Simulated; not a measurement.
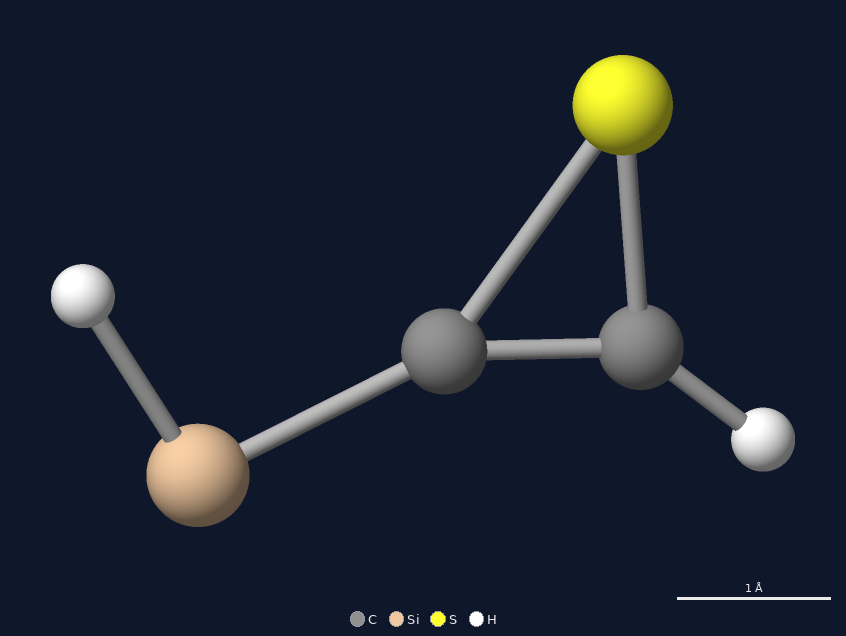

(Drawn from a calculation with the program.)

Ball-and-stick drawing of a structure.

What is the molecular formula?

Answer. C₂H₂SSi, 6 atoms: 2 carbon, 2 hydrogen, 1 sulfur and 1 silicon.

How many bonds of each kind are drawn?

Answer. 2 C–S, 1 C–Si, 1 Si–H, 1 C–C, 1 C–H. Sticks follow a distance rule.

Run time: the PBE0-D4/def2-TZVP run behind this (6 atoms in its input) took 31 s on 2 threads of Arm Neoverse V2. The host was shared with other jobs. The program was a development build.
